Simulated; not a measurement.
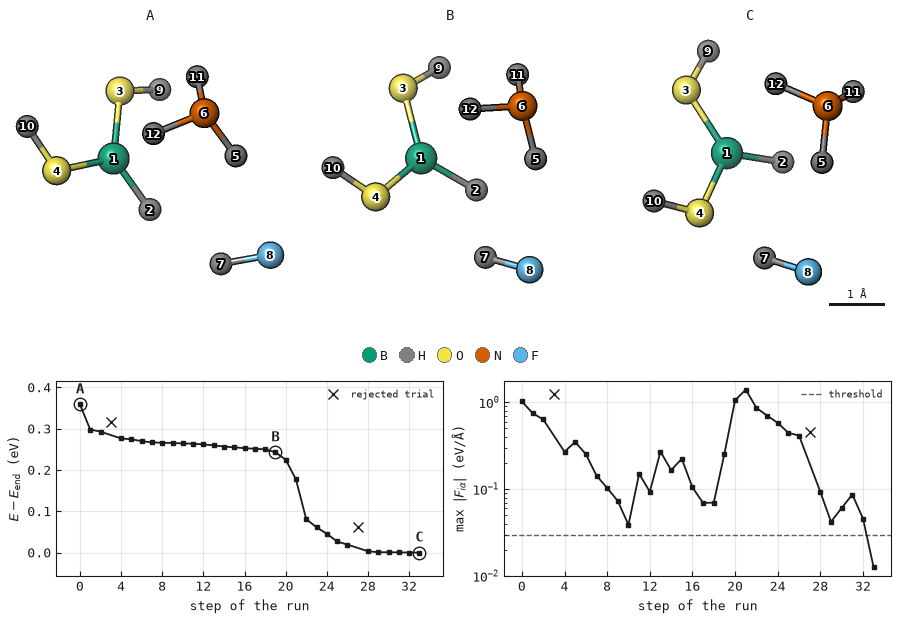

Frames of a relaxation of BNH7O2F, marked on the history of the run. A ball-and-stick model, seen from a free direction.

The run was meant to prepare an end point of a later path (reaction) calculation, from a guessed geometry; whether the relaxed structure still is that end point isn't judged here.

Theory: RKS PBE/def2-SVP.

The input:
```yaml
crystal:
  periodic: [false, false, false]
  atoms:
    - { symbol: B, position_ang: [-0.580835, -0.562255, -0.780429] }
    - { symbol: H, position_ang: [0.300096, -1.322986, -0.581236] }
    - { symbol: O, position_ang: [-0.548783, 0.365758, -1.795806] }
    - { symbol: O, position_ang: [-1.739529, -0.744478, -0.079456] }
    - { symbol: H, position_ang: [1.059826, 0.714118, 1.223429] }
    - { symbol: "N", position_ang: [0.283193, 1.375809, 1.132861] }
    - { symbol: H, position_ang: [1.456291, -1.513201, 0.936056] }
    - { symbol: F, position_ang: [2.260323, -1.099003, 1.092716] }
    - { symbol: H, position_ang: [0.298018, 0.362389, -2.274413] }
    - { symbol: H, position_ang: [-2.433279, -0.119131, -0.364551] }
    - { symbol: H, position_ang: [0.229341, 1.672717, 0.153252] }
    - { symbol: H, position_ang: [-0.584661, 0.870164, 1.337776] }
basis:
  gaussian: { orbitals: def2-SVP }
hamiltonian:
  xc: pbe
relax:
  f_tol: 0.03
  max_steps: 50
```

Run as
```bash
dft run input.yaml --threads 2 --pin off --max-ram 3072MiB --backend cpu --events-out ev --progress --plain --runs-dir out
```

> What happens along the run?

After 31 accepted moves (33 points after the start) the energy has fallen by 0.359 eV. Largest force component: 1 eV/Å at the start, 0.013 eV/Å at the end. The line search rejected the trial steps at points 3, 27 of the run, counted from 0. The largest moves after the best rigid fit, 1.45 Å, are those of F8 and H10. By element the largest moves are F 1.45 Å, H 1.45 Å, O 1.19 Å, N 0.45 Å, B 0.41 Å. Among the contacts that change: H7–F8 0.918 → 0.957 Å, B1–H2 1.181 → 1.212 Å, B1–O4 1.366 → 1.384 Å, B1–O3 1.376 → 1.365 Å. Cost: 70 s on 2 threads of Arm Neoverse V1, with other jobs on the host, peak memory 0.15 GiB. From step 0 to 19: F8 moves most (0.90 Å), energy −0.116 eV. From step 19 to 33: H11 moves most (0.74 Å), energy −0.243 eV.

```json
{"step": "0", "E − E(0), eV": "0.0000", "largest force component, eV/Å": "1.0219", "note": ""}
{"step": "1", "E − E(0), eV": "-0.0607", "largest force component, eV/Å": "0.7506", "note": ""}
{"step": "2", "E − E(0), eV": "-0.0659", "largest force component, eV/Å": "0.6337", "note": ""}
{"step": "3", "E − E(0), eV": "-0.0432", "largest force component, eV/Å": "1.2440", "note": "rejected"}
{"step": "4", "E − E(0), eV": "-0.0823", "largest force component, eV/Å": "0.2691", "note": ""}
{"step": "5", "E − E(0), eV": "-0.0843", "largest force component, eV/Å": "0.3495", "note": ""}
{"step": "6", "E − E(0), eV": "-0.0887", "largest force component, eV/Å": "0.2525", "note": ""}
{"step": "7", "E − E(0), eV": "-0.0920", "largest force component, eV/Å": "0.1432", "note": ""}
{"step": "8", "E − E(0), eV": "-0.0927", "largest force component, eV/Å": "0.1029", "note": ""}
{"step": "9", "E − E(0), eV": "-0.0932", "largest force component, eV/Å": "0.0729", "note": ""}
{"step": "10", "E − E(0), eV": "-0.0944", "largest force component, eV/Å": "0.0388", "note": ""}
{"step": "11", "E − E(0), eV": "-0.0951", "largest force component, eV/Å": "0.1503", "note": ""}
{"step": "12", "E − E(0), eV": "-0.0968", "largest force component, eV/Å": "0.0934", "note": ""}
{"step": "14", "E − E(0), eV": "-0.1020", "largest force component, eV/Å": "0.1654", "note": ""}
{"step": "15", "E − E(0), eV": "-0.1038", "largest force component, eV/Å": "0.2233", "note": ""}
{"step": "16", "E − E(0), eV": "-0.1059", "largest force component, eV/Å": "0.1045", "note": ""}
{"step": "17", "E − E(0), eV": "-0.1073", "largest force component, eV/Å": "0.0693", "note": ""}
{"step": "18", "E − E(0), eV": "-0.1085", "largest force component, eV/Å": "0.0698", "note": ""}
{"step": "20", "E − E(0), eV": "-0.1334", "largest force component, eV/Å": "1.0548", "note": ""}
{"step": "21", "E − E(0), eV": "-0.1816", "largest force component, eV/Å": "1.3972", "note": ""}
{"step": "22", "E − E(0), eV": "-0.2776", "largest force component, eV/Å": "0.8613", "note": ""}
{"step": "23", "E − E(0), eV": "-0.2974", "largest force component, eV/Å": "0.7035", "note": ""}
{"step": "25", "E − E(0), eV": "-0.3318", "largest force component, eV/Å": "0.4439", "note": ""}
{"step": "26", "E − E(0), eV": "-0.3392", "largest force component, eV/Å": "0.4138", "note": ""}
{"step": "27", "E − E(0), eV": "-0.2959", "largest force component, eV/Å": "0.4548", "note": "rejected"}
{"step": "28", "E − E(0), eV": "-0.3554", "largest force component, eV/Å": "0.0928", "note": ""}
{"step": "29", "E − E(0), eV": "-0.3578", "largest force component, eV/Å": "0.0420", "note": ""}
{"step": "31", "E − E(0), eV": "-0.3582", "largest force component, eV/Å": "0.0866", "note": ""}
{"step": "32", "E − E(0), eV": "-0.3585", "largest force component, eV/Å": "0.0457", "note": ""}
{"step": "33", "E − E(0), eV": "-0.3588", "largest force component, eV/Å": "0.0125", "note": ""}
```
